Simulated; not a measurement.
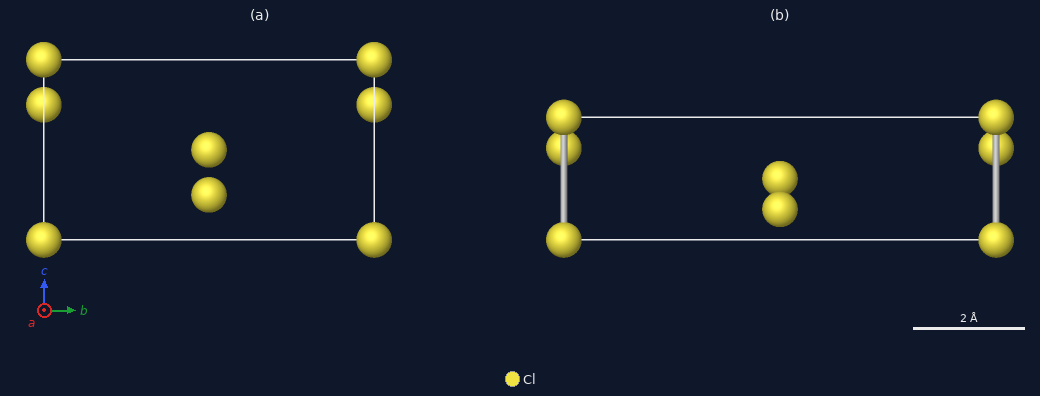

The structure of solid Cl (built on the beta-tin_141 type) (coarse preliminary run) before (left) and after (right) a relaxation, at one scale.

The picture is a ball-and-stick view of the conventional cell (2 times the calculation's cell), seen along the a axis. Lengths and directions refer to the drawn axes.

Case: beta-tin type (I4_1/amd, No. 141).

Method: DFT PBEsol, scalar-relativistic, plane waves, PAW. Settings: plane-wave cutoff 420 eV; k-point mesh 6 × 6 × 6; occupations gaussian; smearing width 0.1 eV; no spin polarisation; cell and atoms relaxed; force threshold 0.04 eV/Å; at most 70 steps.

**What changed between the two?**

After 14 accepted moves (16 points after the start) the energy has fallen by 730 meV per atom. All forces vanish by symmetry, so only the cell relaxes. The pressure goes from −5.47 to 0.05 GPa. The SCF was repeated twice at an unchanged geometry on a basis and grid sized afresh for the cell, which shifted the energy by 7.3 meV per atom at most. No atom moves by more than 0.005 Å relative to the cell. The volume changes by +16.4 %, with a = b 5.982 → 7.829 Å (+30.9 %), c 3.264 → 2.218 Å (−32.0 %). Near-neighbour distances that change, for instance: Cl–Cl 3.264 → 2.218 Å. The space group stays I4_1/amd (No. 141).

The PBEsol cell relaxation behind this (2 atoms in its input) needed 22 s of wall time on one thread (processor not recorded). The program was a development build.
